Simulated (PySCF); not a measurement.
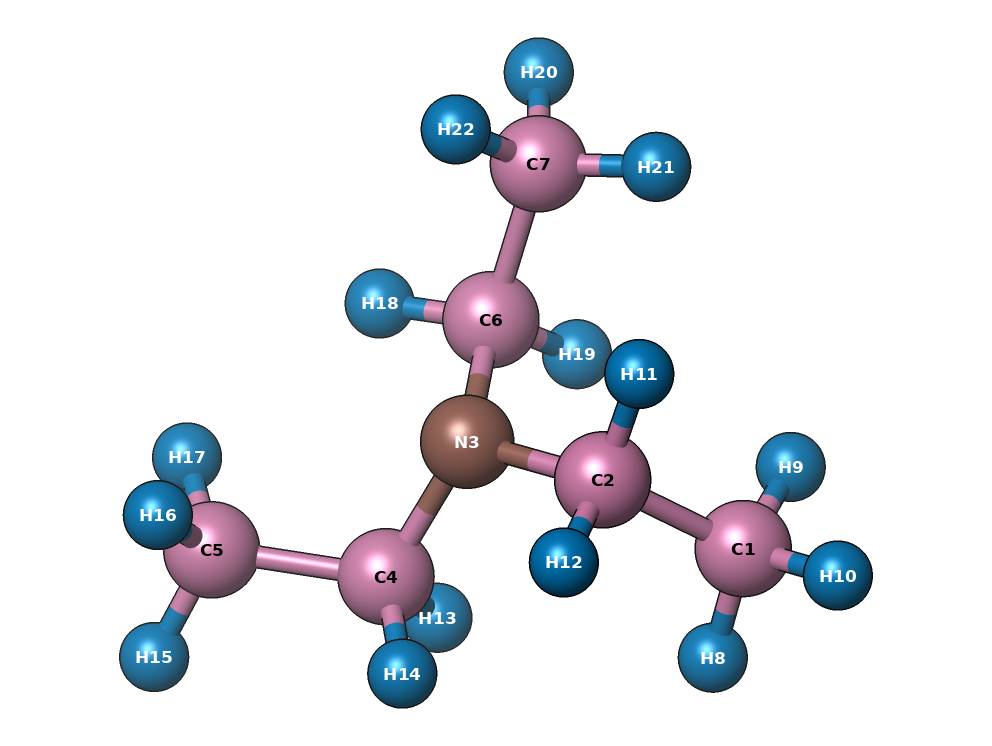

Computed geometry: PBE0-D3(BJ)/def2-SVP optimisation. No frequency run is at hand to confirm it as a minimum.

Question: How are the neighbours of atom 2 arranged?

Answer: C2 has 4 neighbours (C1 at 1.53, N3 at 1.45, H11 at 1.10, H12 at 1.10 Å); the arrangement is tetrahedral.

Question: How are the neighbours of atom 7 arranged?

Answer: C7 has 4 neighbours (C6 at 1.52, H20 at 1.10, H21 at 1.10, H22 at 1.10 Å); the arrangement is tetrahedral.

Question: What is the geometry at C5?

Answer: C5 has 4 neighbours (C4 at 1.52, H15 at 1.10, H16 at 1.10, H17 at 1.10 Å); the arrangement is tetrahedral.

Question: How are the neighbours of atom 1 arranged?

Answer: C1 has 4 neighbours (C2 at 1.53, H8 at 1.10, H9 at 1.10, H10 at 1.10 Å); the arrangement is tetrahedral.

Question: What is the dihedral angle C1–C2–N3–C4?

Answer: 69° in size, that is gauche.

The PBE0-D3(BJ)/def2-SVP geometry optimisation behind this (22 atoms in its input) took 3.5 min of wall time on one thread (processor not recorded).
